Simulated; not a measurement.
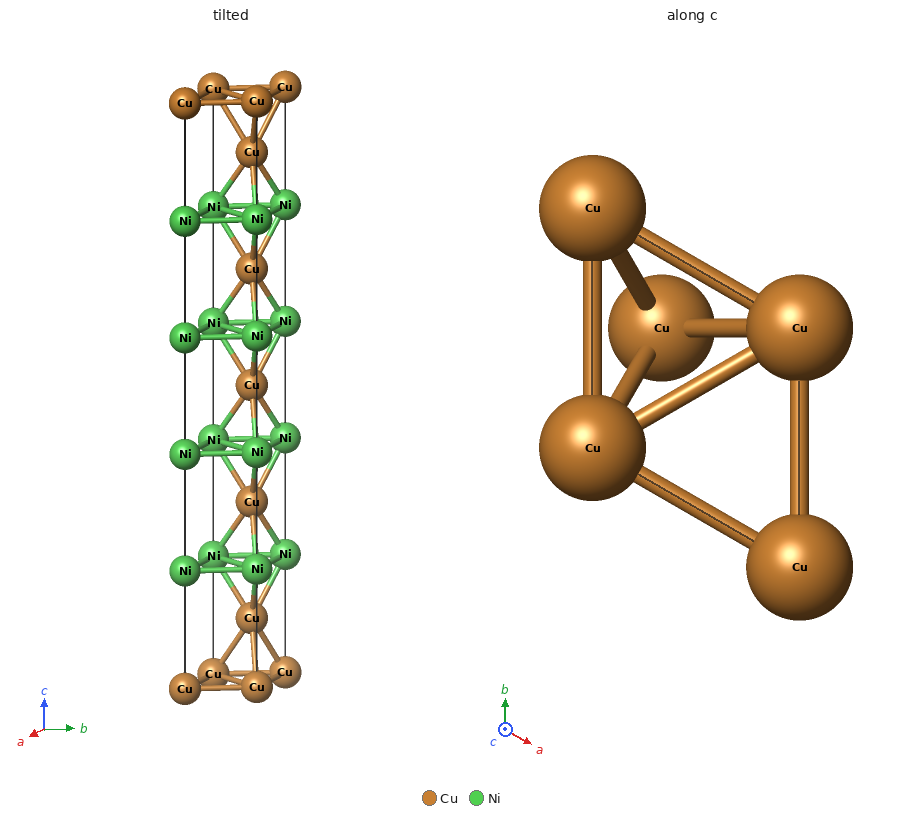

This ball-and-stick model is shown slightly off an axis and along the c axis. One conventional unit cell is framed, with atoms on its boundary repeated. Cell: a = 2.52 Å, b = 2.52 Å, c = 20.88 Å, α = 90.00°, β = 90.00°, γ = 120.00°.

Provenance: a structure type filled with these elements by a generator (whether the compound takes this form wasn't checked). Earlier steps of the study, as a rule a relaxation of our own, may have changed the cell and positions, so they can lie some per cent off the listed ones. A calculation with the program used it as input.

**Explain the picture.**

Formula: Cu₃Ni₂. It belongs to space group P-6m2 (No. 187) and has a primitive hexagonal lattice. The cell has 10 atoms, namely 6 Cu, 4 Ni. Each Ni has six Cu and six Ni in an anticuboctahedral arrangement (about 2.5 Å to Cu, 2.5 Å to Ni). Numbers of contacts at bonding distance: Cu 12. The bonds build a three-dimensional framework.

The calculation used an electronic-structure code, DFT PBE, scalar-relativistic, plane waves, PAW, with a cutoff energy of 420 eV, the zone sampled with 18×18×2 points, Gaussian smearing of 0.1 eV, no spin polarisation (a spin-restricted run, not always the ground state).

**Is it conducting or gapped at this level?**

A metal: bands cross the Fermi level.

**What does a Bader analysis give?**

Cu +0.01 to +0.05 e; Ni -0.05 e.

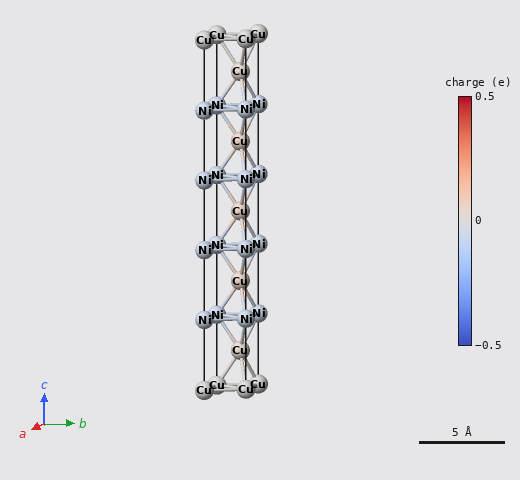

The atoms coloured by those charges. The run's cell of 10 atoms is drawn.

**Is this an equilibrium geometry for the method given?**

Yes. All forces vanish to within 0.01 eV/Å. The pressure is 0.0 GPa, close to zero.

The PBE single point behind this (10 atoms in its input) took 2.3 min (wall time) on 4 threads of Arm Neoverse V2, with a peak memory of 1.5 GiB. The command was `dft run input.yaml --threads 4 --pin off --max-ram 8192MiB --backend cpu --events-out ev --progress --plain --runs-dir out`. The host was shared, so the time is rough. The program was a development build.
